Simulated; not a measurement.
# How the atoms of ZrSe₂ vibrate

A single layer of ZrSe₂ with a hexagonal cell, 3.2 Å from its lowest to its highest nuclei. The arrows show how the atoms move in one of the vibrations at the zone centre; half a period later all arrows turn round. Modes computed with PBE by linear response (a plane-wave cutoff of 420 eV and 12 × 12 × 1 k-points).

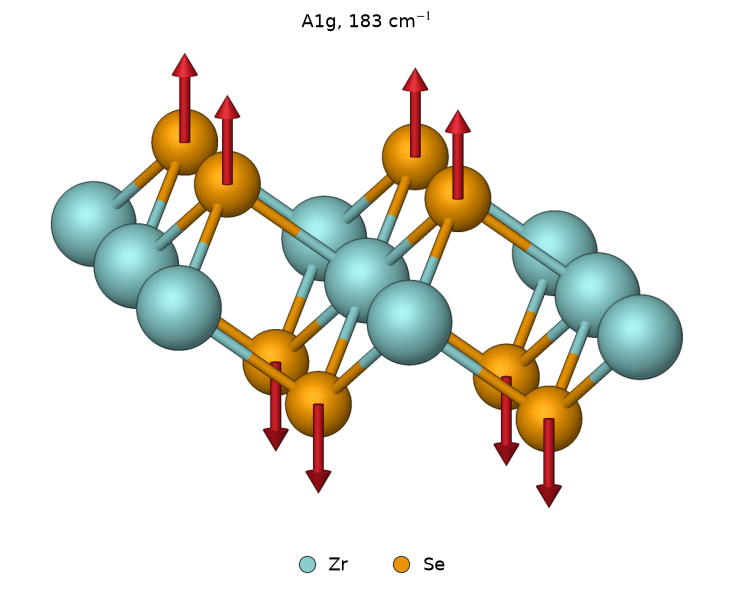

The A1g mode at 183 cm⁻¹: only Se atoms move.

The run (DFPT phonons, PBE, ZrSe2, 3 atoms, k-mesh 12×12×1, cutoff 420 eV) took 36 s on 4 threads of AMD EPYC 9R45 (Zen 5), shared host.
